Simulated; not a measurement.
A series of calculations on C₂H₇BOS

## 1. Relaxation

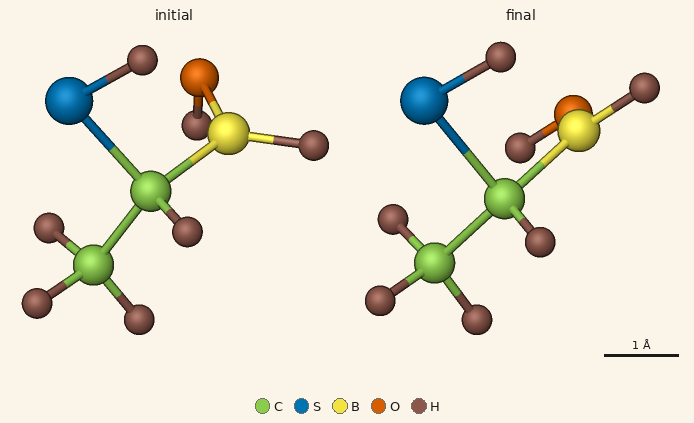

The structure of C₂H₇BOS before (left) and after (right) a relaxation, at one scale.

Style: ball-and-stick. Shown from a free direction.

The run was meant to prepare an end point of a later path (hydrogen shift) calculation, from a guessed geometry; whether the relaxed structure still is that end point isn't judged here.

The calculation used RKS PBE/6-31G.

The input:
```yaml
crystal:
  periodic: [false, false, false]
  atoms:
    - { symbol: C, position_ang: [-0.7428, 0.4905, 1.0534] }
    - { symbol: C, position_ang: [0.3824, -0.2138, 0.4171] }
    - { symbol: S, position_ang: [1.7993, 0.8925, 0.2974] }
    - { symbol: B, position_ang: [0.0891, -0.7416, -1.0415] }
    - { symbol: O, position_ang: [-0.344, 0.1703, -2.1235] }
    - { symbol: H, position_ang: [-0.5208, 0.8914, 2.0624] }
    - { symbol: H, position_ang: [-1.037, 1.427, 0.4367] }
    - { symbol: H, position_ang: [-1.6363, -0.1169, 1.116] }
    - { symbol: H, position_ang: [0.6488, -1.06, 1.1061] }
    - { symbol: H, position_ang: [2.7087, -0.1519, -0.0252] }
    - { symbol: H, position_ang: [0.0412, -1.9119, -1.2384] }
    - { symbol: H, position_ang: [-1.3117, 0.2692, -2.0266] }
basis:
  gaussian: { orbitals: "6-31G" }
hamiltonian:
  xc: pbe
relax:
  f_tol: 0.02
  max_steps: 50
```

Launched with:
```bash
dft run input.yaml --threads 1 --pin off --max-ram 2048MiB --backend cpu --events-out ev --progress --plain --runs-dir out
```

**Describe what moved and what it gained.**

The atom that moves furthest after the best rigid fit is H11 (0.90 Å). Largest moves by element: H 0.90 Å, O 0.63 Å, S 0.20 Å, C 0.15 Å, B 0.07 Å. Near-neighbour distances that change, for instance: C2–S3 1.802 → 1.955 Å, B4–O5 1.480 → 1.384 Å, C1–C2 1.472 → 1.532 Å, C1–H7 1.159 → 1.106 Å. Among the angles between lasting bonds that change: B4–O5–H12 106.2° → 117.0°, S3–C2–B4 106.9° → 101.2°, C1–C2–H9 106.1° → 110.7°. Among other motions, groups turn about B4–O5 by about 90°, C2–B4 by about 45°. After 11 accepted moves (12 points after the start) the energy has fallen by 1.295 eV. Largest force component: 3 eV/Å at the start, 0.015 eV/Å at the end. The line search rejected the trial step at point 7 of the run, counted from 0. Cost: 84 s on 1 thread of AMD EPYC (Zen 3), on a shared host, peak memory 0.17 GiB.

Limits of the set-up: the basis has no polarisation functions, which atoms past neon need.

## 2. Relaxation

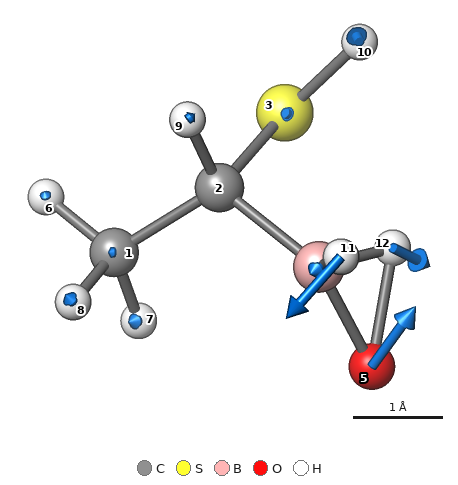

A relaxation of C₂H₇BOS. The starting structure is drawn; blue arrows show the displacements, at their true length. The two geometries are superimposed by the best rigid fit.

A ball-and-stick model, seen at a tilt.

The run was meant to prepare an end point of a later path (hydrogen shift) calculation, from a guessed geometry; whether the relaxed structure still is that end point isn't judged here.

These are results of RKS PBE/6-31G, not measurements.

The input:
```yaml
crystal:
  periodic: [false, false, false]
  atoms:
    - { symbol: C, position_ang: [-0.7428, 0.4905, 1.0534] }
    - { symbol: C, position_ang: [0.3824, -0.2138, 0.4171] }
    - { symbol: S, position_ang: [1.7993, 0.8925, 0.2974] }
    - { symbol: B, position_ang: [0.0891, -0.7416, -1.0415] }
    - { symbol: O, position_ang: [-0.344, 0.1703, -2.1235] }
    - { symbol: H, position_ang: [-0.5208, 0.8914, 2.0624] }
    - { symbol: H, position_ang: [-1.037, 1.427, 0.4367] }
    - { symbol: H, position_ang: [-1.6363, -0.1169, 1.116] }
    - { symbol: H, position_ang: [0.6488, -1.06, 1.1061] }
    - { symbol: H, position_ang: [2.7087, -0.1519, -0.0252] }
    - { symbol: H, position_ang: [0.0412, -1.9119, -1.2384] }
    - { symbol: H, position_ang: [0.89314, -0.10395, -1.60348] }
basis:
  gaussian: { orbitals: "6-31G" }
hamiltonian:
  xc: pbe
relax:
  f_tol: 0.02
  max_steps: 50
output:
  orbitals: {}
```

Run as
```bash
dft run input.yaml --threads 1 --pin off --max-ram 2048MiB --backend cpu --events-out ev --progress --plain --runs-dir out
```

> Describe the change and its energy.

The largest move after the best rigid fit is that of H11, 0.95 Å. By element the largest moves are H 0.95 Å, O 0.91 Å, B 0.19 Å, S 0.15 Å, C 0.08 Å. Some distances before and after: B4–H12 1.170 → 1.987 Å, O5–H12 1.370 → 1.000 Å, C2–S3 1.802 → 1.949 Å, B4–O5 1.480 → 1.374 Å. Bonds break, among them: B4–H12 (1.17 → 1.99 Å). Bond angles that change, for instance: H6–C1–H7 104.1° → 108.2°, S3–C2–B4 106.9° → 110.9°, C2–C1–H8 112.8° → 109.4°. Among other motions, groups turn about B4–O5 by about 75°, C2–B4 by about 50°. Over 15 geometry steps the energy falls by 94.4 kcal/mol. The largest force component goes from 4.8 to 0.018 eV/Å. The run took 91 s on 1 thread of AMD EPYC (Zen 3), on a shared host, peak memory 0.17 GiB.

Limits of the set-up: the basis has no polarisation functions, which atoms past neon need.

## 3. Path

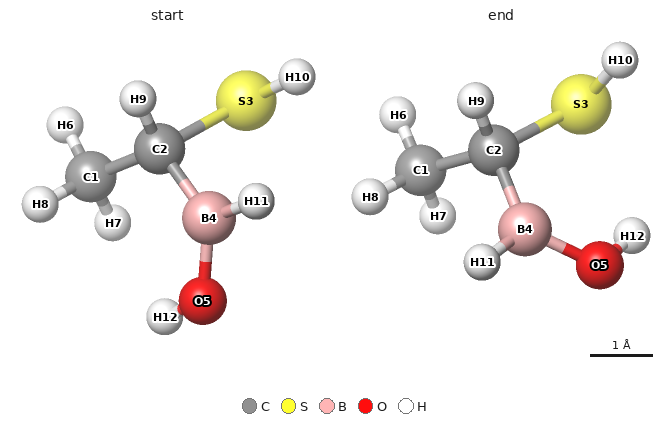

The two relaxed end points of a path for C₂H₇BOS. Style: ball-and-stick. Shown at a tilt.

Computed with an electronic-structure code, RKS PBE/6-31G.

Settings: 5 movable images; climbing image; force threshold 0.05 eV/Å; iteration limit 60.

Start:
```xyz
12

C    -0.8169    0.6161    0.9892
C     0.2723   -0.3066    0.4333
S     1.9239    0.7358    0.3455
B     0.1298   -0.7842   -1.0705
O    -0.7879   -0.2509   -1.9582
H    -0.5687    0.9867    1.9977
H    -0.9734    1.5026    0.3460
H    -1.7729    0.0653    1.0589
H     0.4764   -1.1342    1.1333
H     2.7402   -0.3011   -0.0962
H     0.8361   -1.6435   -1.5289
H    -1.3822    0.4587   -1.6163
```

End:
```xyz
12

C    -0.8604    0.4412    1.1906
C     0.2434   -0.2261    0.3440
S     1.6034    1.1204   -0.0226
B    -0.3353   -0.8315   -1.0074
O    -0.0315   -0.3065   -2.2402
H    -0.4614    0.8223    2.1449
H    -1.3301    1.2825    0.6523
H    -1.6506   -0.2981    1.4115
H     0.7442   -1.0014    0.9525
H     2.6585    0.2340   -0.2170
H    -1.0995   -1.7625   -0.9908
H     0.5962    0.4704   -2.1841
```

### What barrier does the band find between them, and by what path?

The energy climbs by 0.032 eV to image 2 and then falls by 0.135 eV, so the end point sits at −0.103 eV. No bond forms or breaks between the ends. Among the angles between lasting bonds that change up to the highest image: S3–C2–B4 101.2° → 105.4°. The band converged in 10 iterations. The largest component of the band force went from 5 to 0.022 eV/Å. The climbing image converged on the top of the path. Its vibrational analysis gives one imaginary mode (118i cm⁻¹), as a transition state must have.

Energies of the converged images:

| image | path (Å) | E (eV) |
| --- | --- | --- |
| 0 | 0.00 | 0.000 |
| 1 | 0.63 | 0.016 |
| 2 | 1.27 | 0.032 |
| 3 | 1.85 | 0.011 |
| 4 | 2.44 | -0.039 |
| 5 | 3.02 | -0.086 |
| 6 | 3.61 | -0.103 |

The geometry at the top of the path:

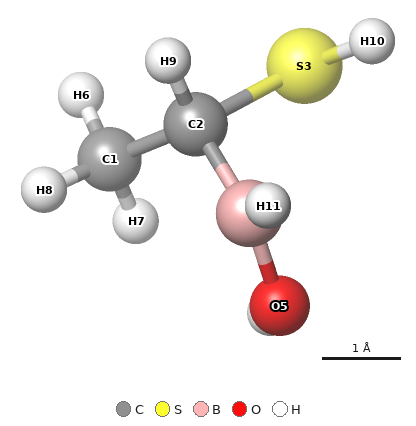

Limits of the set-up: the basis has no polarisation functions, which atoms past neon need.

The run took 4.9 min on 1 thread of AMD EPYC (Zen 3), on a shared host, peak memory 0.13 GiB.
